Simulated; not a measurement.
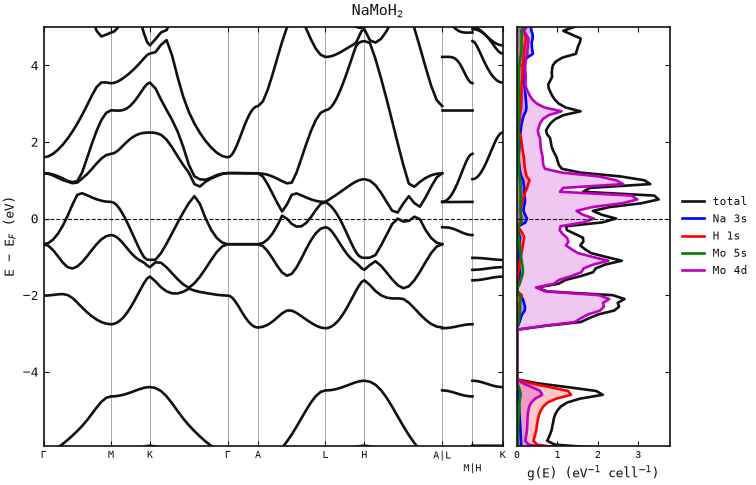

Band structure and density of states. Energies are counted from the Fermi level. The partial curves are projected on Löwdin-orthogonalised atomic shells.

**What lattice type does the k path imply?**

A hexagonal (primitive) lattice: the path Γ–M–K–Γ–A–L–H–A|L–M|H–K runs through the special points of its Brillouin zone.

The material is NaMoH2, space group P3m1 (No. 156), 4 atoms in the cell; a = 3.02 Å, b = 3.02 Å, c = 5.83 Å, α = 90.00°, β = 90.00°, γ = 120.00°.

DFT PBE, scalar-relativistic, plane waves, PAW, no spin polarisation, 18×18×8 k mesh, Gaussian smearing of 0.1 eV.

**Metal, semiconductor or insulator?**

A metal: 1 band crosses the Fermi level along this path.

**What carries the states at the Fermi level?**

By projected weight, the states within 0.3 eV of the Fermi level are Mo 4d (85 %).

The structure is an invented one, so it need not be a known or stable phase.

The PBE single point behind this (4 atoms in its input) needed 3 min of wall time on one thread of Arm Neoverse N1, with a peak memory of 0.56 GiB. The host was shared, so the time is rough. The program was a development build.
